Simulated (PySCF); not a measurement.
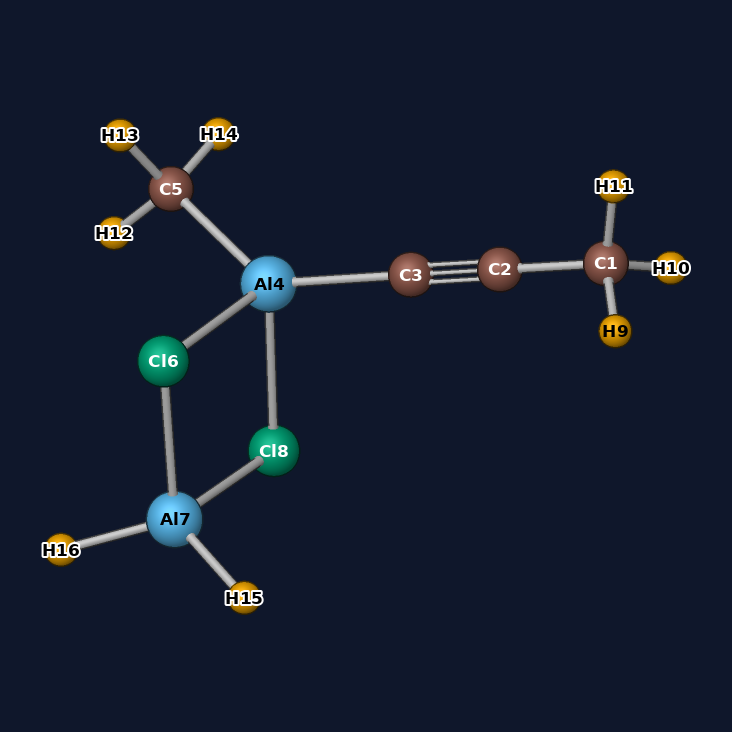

The questions are on isotropic NMR shieldings of the C atoms. The computed structure is the end point of a GFN2-xTB optimisation. No frequency run is at hand to confirm it as a minimum. Properties computed with GIAO PBE0/pcSseg-1 NMR shielding, non-relativistic, gas phase (PySCF 2.14.0).

**Which C atom is the most shielded (lowest chemical shift)?**

C5 (192.0 ppm).

**Which C atom is the least shielded (highest chemical shift)?**

C2 (70.6 ppm).

**How wide is the range of C shifts?**

121.4 ppm.

Give the isotropic NMR shieldings of the C atoms atom by atom.

```
atom  σ (ppm)
  C1    180.6
  C2     70.6
  C3     94.1
  C5    192.0
```

The geometry is semi-empirical. Around Al such bond lengths and angles can be off by a tenth of an ångström or more and by several degrees, and values that hang on the shape move with them.

The PBE0/pcSseg-1 NMR shielding run behind this (16 atoms in its input) took 67 s on one thread of Arm Neoverse N1, with a peak memory of 0.92 GiB. The host was shared with other jobs.
